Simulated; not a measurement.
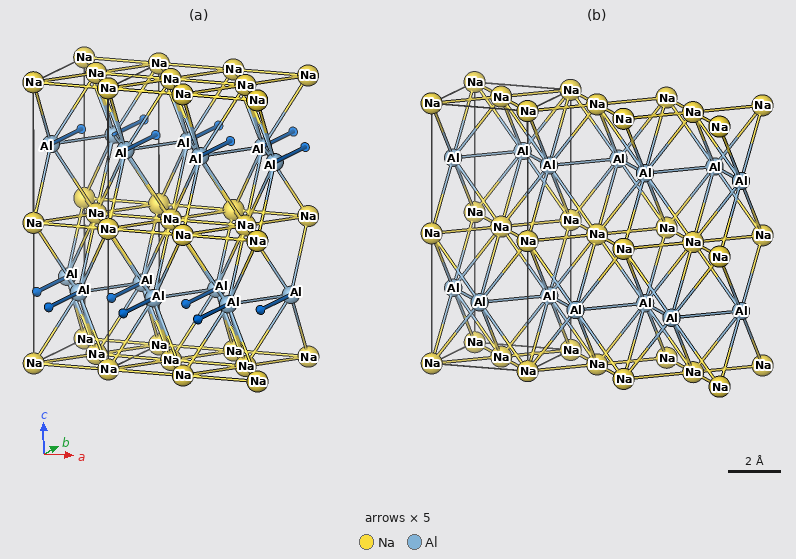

The structure of a crystal of NaAl (a generated structure, set up in C2/m) before (left) and after (right) a relaxation, at one scale. The blue arrows give the displacements (the part carried along by the change of the cell is left out), magnified 5 times.

The picture is a ball-and-stick view of the conventional cell (2 times the calculation's cell), repeated 3 × 1 × 1 with one cell outlined, seen slightly off an axis. Lengths and directions refer to the drawn axes.

The calculation used DFT PBE, scalar-relativistic, plane waves, PAW. (plane-wave cutoff 420 eV; k-point mesh 18 × 18 × 4; occupations gaussian; smearing width 0.1 eV; no spin polarisation; cell and atoms relaxed; force threshold 0.01 eV/Å; at most 80 steps)

> Summarise the run.

The run was cut off at its time limit before the program reported convergence, but its last step already meets the force threshold: the largest component is 0.00047 eV/Å against 0.01 eV/Å. The pressure is within 0.01 GPa of its target. The largest moves relative to the cell, 0.69 Å, are those of Al atoms. Na stays in place. The drawn cell changes as follows: a 3.100 → 3.987 Å (+28.6 %), b 5.198 → 4.397 Å (−15.4 %), c 11.049 → 10.219 Å (−7.5 %), α 90.2° → 90.0°; the volume changes by +0.6 %. Among the contacts that change: Al–Na 4.397 → 3.371 Å, Na–Na 3.100 → 3.987 Å, Al–Na 3.283 → 3.371 Å, Na–Na 3.026 → 2.968 Å. Bond angles that change, for instance: Na–Al–Na 151.2° → 180.0°, Na–Al–Na 147.6° → 126.7°, Na–Al–Na 56.5° → 75.9°. The space group (tolerance 0.01 Å) goes from C2/m (No. 12) to Cmmm (No. 65). Over 16 accepted moves (20 points after the start) the energy falls by 0.163 eV per cell of the calculation. Largest force component: 0.0055 eV/Å at the start, 0.00047 eV/Å at the end. Pressure: 0.21 GPa at the start and 0.00 GPa at the end. The line search rejected the trial steps at points 9, 11, 18 of the run, counted from 0. The SCF was repeated once at an unchanged geometry on a basis and grid sized afresh for the cell, which shifted the energy by 29.4 meV per cell of the calculation at most.

The PBE cell relaxation behind this (4 atoms in its input) was stopped at its time limit after 8.4 min of wall time on one thread of Arm Neoverse V1, with a peak memory of 0.68 GiB. Command: `dft run input.yaml --threads 1 --pin off --max-ram 2048MiB --backend cpu --events-out ev --progress --plain --runs-dir out`. The host was shared with other jobs. The program was a development build.
